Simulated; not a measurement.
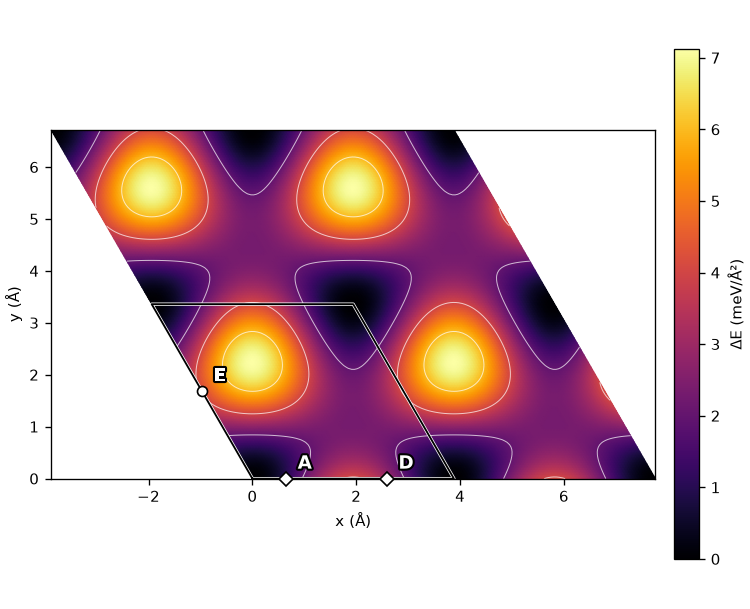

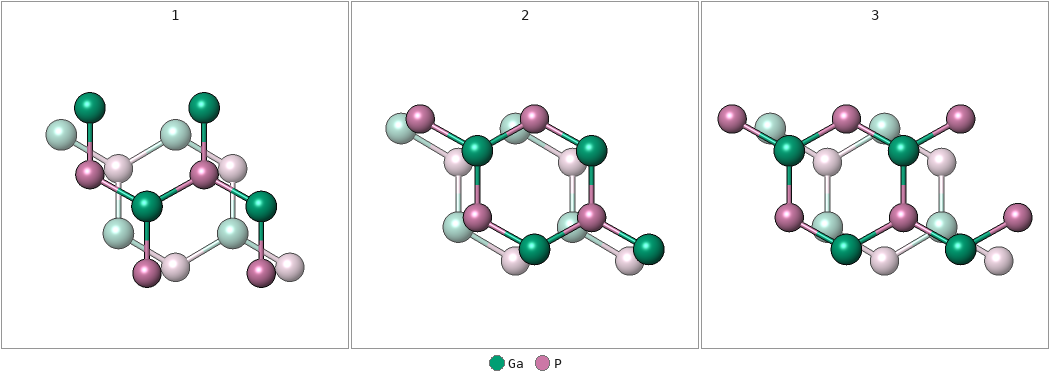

A bilayer of two GaP sheets of the honeycomb type, the upper one turned by 180 degrees about the normal (4 atoms in the cell). The upper layer of a bilayer is slid over the lower one; relaxed at each slide: nothing; the origin of the map has P4 above Ga1; the distance between the facing planes is held at 3.71 Å. Places are given modulo a cell vector. The map is drawn in real space over the plane of the slide. The scan uses a 6 × 6 grid; 10 points were computed and 26 follow by symmetry. All energies are given in meV/Å² relative to the lowest grid point. At a held distance the lowest stacking need not be the one that binds best once the distance relaxes. All numbers below come from DFT PBE+D3(BJ), scalar-relativistic, plane waves, PAW. Settings: cutoff 420 eV, k-mesh 9×9×1, gaussian smearing 0.05 eV, no spin polarisation.

In the figure: a smooth colour map with a few white contour lines, the outline of one cell of the 2 × 2 shown, lettered points. Between grid points the surface is interpolated. The numbered pictures are the structures at these points, in random order. They are seen from 5° off the normal. The lower layer is drawn fainter.

> Which structure belongs to which point?

A is structure 2: (1/6, 0/6) of the cell vectors, 1.02 meV/Å²; D is structure 3: (4/6, 0/6) of the cell vectors, 3.08 meV/Å²; E is structure 1: (0/6, 3/6) of the cell vectors, 4.11 meV/Å².

The run behind this (4 atoms in its input) took 6.2 min of wall time on one thread of AMD EPYC 7571. Launch command: `dft run input.yaml --threads 1 --pin off --max-ram 3072MiB --backend cpu --events-out ev --progress --plain --runs-dir out`. The host was shared, and the program was a development build.
